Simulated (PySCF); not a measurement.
**C5H6O2S: runs on many settings**

Which settings matter for C5H6O2S (`CSc1ccc(O)o1`), and how do bad ones show?

Computed with PySCF 2.14.0, with density-fitted response routines of our own, on a single molecule in the gas phase. Atoms are numbered from 0 throughout.

1 further run of the same task is left out (it didn't finish).

### Step 1. The molecule as given

14 atoms, charge 0, multiplicity 1; geometry from: GFN2-xTB.

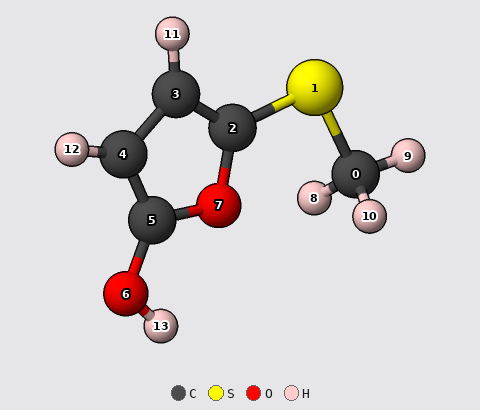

The starting geometry (carbon dark grey, sulfur yellow, oxygen red, hydrogen pink), atoms numbered.

### Step 2. NMR shieldings: PBE0/pcSseg-1

The job: settings as JSON, then the geometry in Å.

```
{"job": {"kind": "nmr", "xc": "PBE0", "basis": "pcSseg-1"}, "charge": 0, "multiplicity": 1}
C     -2.562907     0.425276     0.160486
S     -1.806834    -1.224355     0.257779
C     -0.120163    -0.792865     0.083948
C      0.993504    -1.573575     0.074416
C      2.096908    -0.693217    -0.099792
C      1.564573     0.553156    -0.181899
O      2.151538     1.750876    -0.347117
O      0.214173     0.517848    -0.072681
H     -2.333893     0.872237    -0.801987
H     -3.632364     0.274221     0.260751
H     -2.191376     1.043173     0.972185
H      1.023323    -2.637161     0.178007
H      3.132372    -0.950426    -0.154976
H      1.470470     2.434341    -0.361243
```

Level: GIAO PBE0/pcSseg-1 NMR shielding, non-relativistic, gas phase.

Started as:

```bash
OMP_NUM_THREADS=1 python probes_run.py task.json out
```

This one command runs all jobs of the session in turn.

Output:

```text
coarse grid: 12952 points
cycle   1  E = -741.9959936427  dE =  1.583e+00  |g| = 7.043e-01  |ddm| = 3.712e+00
cycle   2  E = -741.9336218643  dE =  6.237e-02  |g| = 9.118e-01  |ddm| = 1.015e+00
cycle   3  E = -742.0901633331  dE = -1.565e-01  |g| = 1.075e-01  |ddm| = 6.236e-01
cycle   4  E = -742.0922284385  dE = -2.065e-03  |g| = 5.978e-02  |ddm| = 1.463e-01
cycle   5  E = -742.0929503240  dE = -7.219e-04  |g| = 1.442e-02  |ddm| = 5.493e-02
cycle   6  E = -742.0929922761  dE = -4.195e-05  |g| = 3.159e-03  |ddm| = 1.417e-02
cycle   7  E = -742.0929943437  dE = -2.068e-06  |g| = 1.026e-03  |ddm| = 3.737e-03
final grid: 122440 points
cycle   8  E = -742.1632493873  dE = -2.030e-05  |g| = 1.370e-02  |ddm| = 3.093e-02
cycle   9  E = -742.1632035008  dE =  4.589e-05  |g| = 2.051e-02  |ddm| = 2.289e-02
cycle  10  E = -742.1632852984  dE = -8.180e-05  |g| = 2.201e-03  |ddm| = 1.459e-02
cycle  11  E = -742.1632864428  dE = -1.144e-06  |g| = 2.436e-04  |ddm| = 2.125e-03
cycle  12  E = -742.1632864510  dE = -8.234e-09  |g| = 1.444e-04  |ddm| = 2.800e-04
cycle  13  E = -742.1632864552  dE = -4.151e-09  |g| = 3.591e-05  |ddm| = 1.375e-04
cycle  14  E = -742.1632864555  dE = -2.858e-10  |g| = 1.282e-05  |ddm| = 4.325e-05
converged SCF energy = -742.1632864555

GIAO shielding tensors (ppm)
atom      isotropic    diamagn.    paramagn.     s11        s22        s33       span
  0 C      169.441     250.038     -80.597    158.831    166.122    183.370     24.539
  1 S      511.060    1055.104    -544.044    301.657    454.234    777.289    475.631
  2 C       48.152     258.141    -209.989    -21.862     76.343     89.975    111.837
  3 C       75.115     251.998    -176.883    -10.638     82.095    153.887    164.526
  4 C       98.781     254.871    -156.090     45.765     89.293    161.285    115.519
  5 C       21.447     252.719    -231.272    -44.019     37.792     70.567    114.586
  6 O      228.355     386.723    -158.368    175.816    245.265    263.984     88.168
  7 O       58.533     405.601    -347.069    -35.448     30.467    180.579    216.027
  8 H       29.032      30.582      -1.550     24.200     27.018     35.878     11.678
  9 H       29.683      27.799       1.885     24.679     26.637     37.734     13.055
 10 H       29.039      30.585      -1.546     24.217     27.020     35.880     11.663
 11 H       25.510      32.165      -6.655     22.669     25.501     28.360      5.691
 12 H       26.226      30.759      -4.533     22.942     26.492     29.243      6.300
 13 H       27.299      32.552      -5.253     19.117     26.463     36.317     17.200
```

Wall time 33 s (1 thread of Intel Xeon Platinum 8259CL at 2.50GHz, shared host); peak memory 0.84 GiB.

The references, computed at this level on geometries of the same kind, shield at (ppm): 1H TMS 31.72, 13C TMS 186.9, 17O H2O 336.1, 33S CS2 504. Their shielding less the atom's gives the shift. The references are single molecules in the gas phase, so shifts against H2O, NH3, PH3, H3PO4 or CFCl3 are not on the usual liquid scales and can be off by tens of ppm. Atoms listed in one row are averaged.

```
      atoms                              environment  σ (ppm)  δ (ppm)  δ scaled to CDCl3
         C5           aromatic carbon bearing oxygen     21.4    165.5              159.6
         C2           aromatic carbon bearing sulfur     48.2    138.8              129.1
         C3                              aromatic CH     75.1    111.8              107.2
         C4                              aromatic CH     98.8     88.1               84.1
         C0                methyl carbon bonded to S    169.4     17.5               10.7
        H11               hydrogen on an aromatic CH    25.51     6.21               5.96
        H12               hydrogen on an aromatic CH    26.23     5.49               5.28
        H13         hydrogen on a phenol-type oxygen    27.30     4.42                  –
H8, H9, H10  hydrogen on a methyl carbon bonded to S    29.25     2.47               2.43
         S1                           sulfide sulfur      511       -7                  –
         O7                     aromatic ring oxygen     58.5    277.5                  –
         O6                       phenol-type oxygen    228.4    107.7                  –
```

The scaled column applies a straight-line fit of computed shieldings to shifts measured in CDCl3, with any fitted terms for Cl, Br or S neighbours (root-mean-square error 0.16 ppm for H, 1.9 ppm for C).

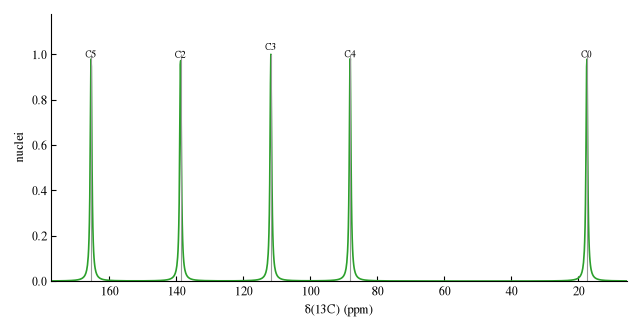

13C lines at the computed shifts, without couplings. Lines are broadened to a width of 0.59 ppm (Lorentzian).

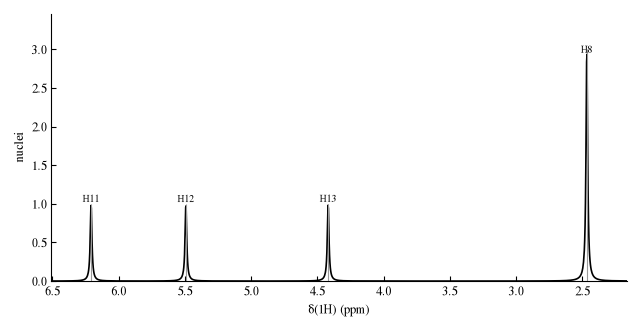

1H lines at the computed shifts, without couplings. Lines are broadened to a width of 0.01 ppm (Lorentzian).

The run also stored atomic charges by several schemes (e):

```csv
atoms,Mulliken,IAO,Hirshfeld,ESP fit
C0,-0.37,-0.50,-0.12,-0.42
S1,0.07,0.17,0.02,-0.13
C2,0.06,0.01,0.02,0.18
C3,-0.10,-0.23,-0.11,-0.47
C4,-0.16,-0.28,-0.12,-0.26
C5,0.44,0.35,0.12,0.31
O6,-0.38,-0.46,-0.18,-0.51
O7,-0.44,-0.28,-0.07,-0.10
```

Mulliken charges:

C0 -0.37; S1 0.07; C2 0.06; C3 -0.10; C4 -0.16; C5 0.44; O6 -0.38; O7 -0.44; H8 0.16; H9 0.15; H10 0.16; H11 0.08; H12 0.09; H13 0.24

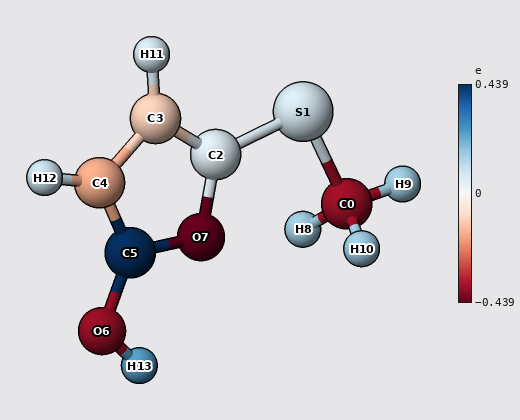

Mulliken charges, as colours on the atoms.

Mayer bond orders: C0–S1 1.00, S1–C2 0.99, C2–C3 1.58, C3–C4 1.23, C4–C5 1.59, C5–O6 1.08, C5–O7 1.05, O7–C2 0.98.

Ring of atoms C2, C3, C4, C5, O7: NICS(0) -11.3, NICS(1) -8.3, NICS(1)zz -20.1 ppm (means of both faces).

### Step 3. Ultraviolet spectrum: PBE0/def2-SVPD

Settings changed since step 2:

```diff
@@ -1,2 +1,2 @@
-{"job": {"kind": "nmr", "xc": "PBE0", "basis": "pcSseg-1"}, "charge": 0, "multiplicity": 1}
+{"job": {"kind": "uv", "xc": "PBE0", "basis": "def2-SVPD", "nstates": 6, "ntriplets": 2}, "charge": 0, "multiplicity": 1}
 C     -2.562907     0.425276     0.160486
```

With the program's defaults for keys left out, this is: TDDFT PBE0/def2-SVPD, vertical, gas phase, core orbitals frozen in the response.

Output:

```text
coarse grid: 12952 points
cycle   1  E = -741.6813672483  dE =  1.514e+00  |g| = 6.702e-01  |ddm| = 7.554e+00
cycle   2  E = -741.6153818123  dE =  6.599e-02  |g| = 8.873e-01  |ddm| = 2.283e+00
cycle   3  E = -741.7719914187  dE = -1.566e-01  |g| = 1.036e-01  |ddm| = 1.516e+00
cycle   4  E = -741.7739149428  dE = -1.924e-03  |g| = 5.936e-02  |ddm| = 3.568e-01
cycle   5  E = -741.7746478314  dE = -7.329e-04  |g| = 1.329e-02  |ddm| = 1.254e-01
cycle   6  E = -741.7746860136  dE = -3.818e-05  |g| = 3.030e-03  |ddm| = 3.054e-02
cycle   7  E = -741.7746880577  dE = -2.044e-06  |g| = 9.882e-04  |ddm| = 6.798e-03
final grid: 122440 points
cycle   8  E = -741.8706740039  dE = -2.217e-05  |g| = 1.290e-02  |ddm| = 1.550e-01
cycle   9  E = -741.8706287606  dE =  4.524e-05  |g| = 1.948e-02  |ddm| = 4.872e-02
cycle  10  E = -741.8707088178  dE = -8.006e-05  |g| = 2.125e-03  |ddm| = 3.150e-02
cycle  11  E = -741.8707099373  dE = -1.119e-06  |g| = 2.575e-04  |ddm| = 4.728e-03
cycle  12  E = -741.8707099492  dE = -1.190e-08  |g| = 1.338e-04  |ddm| = 8.218e-04
cycle  13  E = -741.8707099528  dE = -3.549e-09  |g| = 3.882e-05  |ddm| = 2.940e-04
cycle  14  E = -741.8707099531  dE = -3.374e-10  |g| = 1.282e-05  |ddm| = 9.786e-05
converged SCF energy = -741.8707099531

Static polarisability (au): isotropic 86.985, principal 57.161 90.048 113.746

Singlet excitations
state   eV       nm        f      main configurations
  1   4.2077    294.7   0.00027   H->L 0.95
  2   4.8064    258.0   0.00002   H->L+2 0.90
  3   5.2064    238.1   0.29928   H->L+1 0.97
  4   5.2185    237.6   0.01052   H->L+3 0.94
  5   5.7384    216.1   0.00012   H->L+4 0.96
  6   5.9681    207.7   0.00007   H->L+5 0.94

Triplet excitations (Tamm-Dancoff, eV): 3.5187 3.9710
```

It took 48 s on 1 thread of Intel Xeon Platinum 8259CL at 2.50GHz, shared host; peak memory 0.88 GiB.

Frontier orbitals and where they lie:

```csv
orbital,eV,atoms
HOMO−3,-9.65,"S1 60 %, C0 17 %, C2 9 %"
HOMO−2,-8.51,"O7 24 %, C3 22 %, C2 16 %"
HOMO−1,-7.65,"S1 30 %, C4 20 %, C2 11 %"
HOMO,-5.36,"S1 27 %, C2 16 %, C5 14 %"
LUMO,0.00,"S1 28 %, O6 14 %, O7 11 %"
LUMO+1,0.51,"C2 22 %, C3 17 %, O7 15 %"
LUMO+2,0.58,"S1 33 %, O6 19 %, H13 13 %"
```

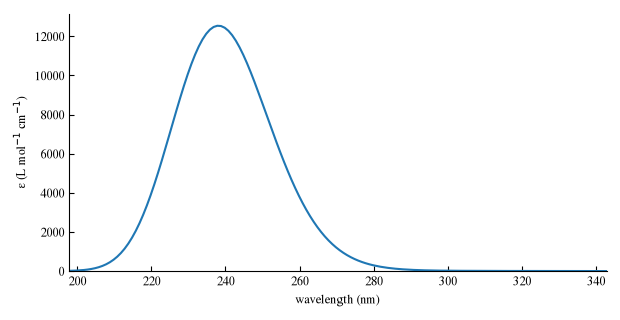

Absorption spectrum: each of the 6 states is a Gaussian band of 0.4 eV half-width at 1/e. Beyond the last state computed it falls off for lack of states.

Ground-state properties from the same run:

| property | computed |
| --- | --- |
| dipole moment (D) | 2.06 |
| polarisability (Å³) | 12.89 |
| HOMO–LUMO gap (eV) | 5.36 |
| −ε(HOMO) (eV) | 5.36 |

### Step 4. Shielding tensors: B97-2/6-31G*

Settings changed since step 3:

```diff
@@ -1,2 +1,2 @@
-{"job": {"kind": "uv", "xc": "PBE0", "basis": "def2-SVPD", "nstates": 6, "ntriplets": 2}, "charge": 0, "multiplicity": 1}
+{"job": {"kind": "nmr", "xc": "B97-2", "basis": "6-31G*", "pop": false, "scf": {"damp": 0.1, "conv": 1e-07}}, "charge": 0, "multiplicity": 1}
 C     -2.562907     0.425276     0.160486
```

Level: GIAO B97-2/6-31G* NMR shielding, non-relativistic, gas phase.

Output:

```text
damping 0.10 in the first 6 cycles
final grid: 122440 points
cycle   1  E = -742.5143244791  dE =  1.545e+00  |g| = 7.235e-01  |ddm| = 3.974e+00
cycle   2  E = -742.4999474132  dE =  1.438e-02  |g| = 7.780e-01  |ddm| = 1.091e+00
cycle   3  E = -742.4397759202  dE =  6.017e-02  |g| = 9.254e-01  |ddm| = 1.227e+00
cycle   4  E = -742.3000011019  dE =  1.398e-01  |g| = 1.200e+00  |ddm| = 1.629e+00
cycle   5  E = -742.0109158032  dE =  2.891e-01  |g| = 1.580e+00  |ddm| = 2.313e+00
cycle   6  E = -740.5744471359  dE =  1.436e+00  |g| = 2.879e+00  |ddm| = 3.911e+00
cycle   7  E = -726.7999228279  dE =  1.377e+01  |g| = 6.856e+00  |ddm| = 1.842e+01
cycle   8  E = -742.1040113200  dE = -1.530e+01  |g| = 1.582e+00  |ddm| = 1.790e+01
cycle   9  E = -742.4602132782  dE = -3.562e-01  |g| = 9.007e-01  |ddm| = 1.779e+00
cycle  10  E = -742.6180794469  dE = -1.579e-01  |g| = 1.275e-01  |ddm| = 6.560e-01
cycle  11  E = -742.6203036206  dE = -2.224e-03  |g| = 9.145e-02  |ddm| = 2.118e-01
cycle  12  E = -742.6223459459  dE = -2.042e-03  |g| = 2.014e-02  |ddm| = 1.022e-01
cycle  13  E = -742.6224342257  dE = -8.828e-05  |g| = 5.429e-03  |ddm| = 2.158e-02
cycle  14  E = -742.6224402305  dE = -6.005e-06  |g| = 1.511e-03  |ddm| = 5.685e-03
cycle  15  E = -742.6224407576  dE = -5.270e-07  |g| = 4.619e-04  |ddm| = 1.627e-03
cycle  16  E = -742.6224407996  dE = -4.199e-08  |g| = 1.755e-04  |ddm| = 4.955e-04
converged SCF energy = -742.6224407996

GIAO shielding tensors (ppm)
atom      isotropic    diamagn.    paramagn.     s11        s22        s33       span
  0 C      178.774     252.956     -74.182    168.625    175.922    191.776     23.152
  1 S      557.545    1056.965    -499.420    375.724    493.653    803.259    427.536
  2 C       69.633     258.731    -189.098     10.919     92.562    105.418     94.498
  3 C       94.836     260.272    -165.437     22.864     98.276    163.366    140.502
  4 C      116.695     258.557    -141.862     73.810    104.617    171.658     97.849
  5 C       49.054     254.325    -205.271     -6.261     61.916     91.508     97.769
  6 O      242.490     392.061    -149.572    197.168    258.601    271.700     74.532
  7 O       93.467     405.287    -311.821     11.214     68.736    200.450    189.235
  8 H       29.943      31.445      -1.501     25.302     28.134     36.392     11.090
  9 H       30.679      29.349       1.330     25.817     27.922     38.299     12.482
 10 H       29.949      31.447      -1.498     25.316     28.137     36.393     11.076
 11 H       26.817      30.355      -3.538     23.886     26.915     29.649      5.763
 12 H       27.568      28.845      -1.277     24.325     27.755     30.622      6.297
 13 H       28.555      30.421      -1.867     20.862     27.695     37.107     16.245
```

Wall time 27 s (1 thread of Intel Xeon Platinum 8259CL at 2.50GHz, shared host).

Key values: δ C5 146.4, C2 125.8, C3 100.6, C4 78.8, H11 5.71, H12 4.96 ppm.

(Part 1 of 2 ends here.)
